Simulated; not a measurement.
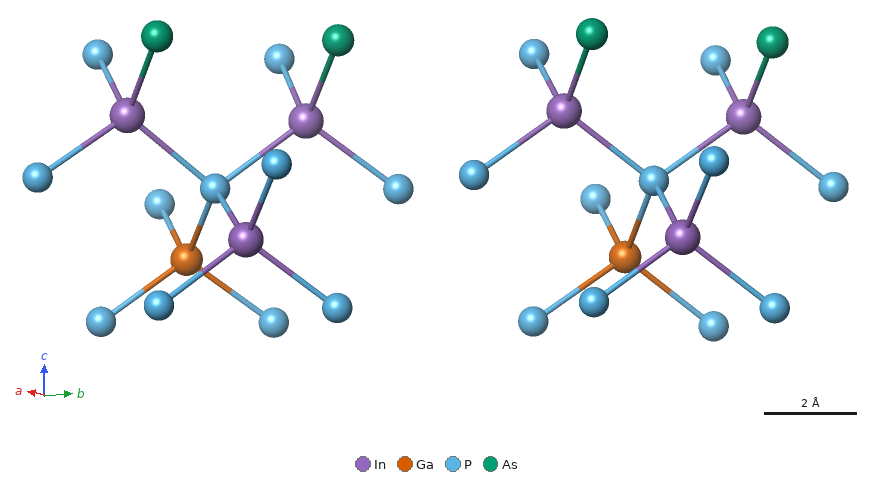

Two geometries of solid In28Ga4P28As4 (a generated structure), drawn at one scale. One is the start of a relaxation, the other its converged end. Style: ball-and-stick. Shown: the atoms within 4.2 Å of the atom that moves most (axes of the cell of the calculation (origin shifted)), from a free direction.

These are results of DFT, PBEsol, PAW, plane waves, not measurements. (plane-wave cutoff 420 eV; k-point mesh 1 × 1 × 1; mesh shifted by (0.25, 0.25, 0.25); no spin polarisation; cell relaxed at fixed shape; force threshold 0.03 eV/Å; at most 80 steps)

### Which one is relaxed?

The left one is the relaxed one. After 4 geometry steps the energy has fallen by 30.7 meV per atom. The largest force component goes from 1.8 to 0.012 eV/Å. The pressure goes from 0.44 to −0.01 GPa. The largest move relative to the cell is that of a P atom, 0.22 Å along [−2 −2 −3]. By element the largest moves are P 0.22 Å, As 0.16 Å, In 0.13 Å, Ga 0.08 Å. The volume changes by −0.2 %, with a = b = c 11.704 → 11.697 Å (−0.1 %). Among the contacts that change: Ga–P 2.582 → 2.403 Å, Ga–P 2.536 → 2.391 Å, Ga–P 2.517 → 2.382 Å, As–In 2.534 → 2.627 Å. Bond angles that change, for instance: P–In–As 110.9° → 105.6°, P–In–As 108.7° → 113.5°, P–In–P 111.7° → 107.5°. The space group stays P1 (No. 1).

Run time: the run behind this (64 atoms in its input) took 32 s of wall time on one NVIDIA H100 GPU, with 4 threads of AMD EPYC 7R13. Command: `dft run in.yaml --threads 4 --pin off --max-ram 61750MiB --runs-dir r --events-out ev --progress --plain --backend cuda --devices 0, --max-vram 37GiB`. The host was shared with other jobs. The program was a development build.
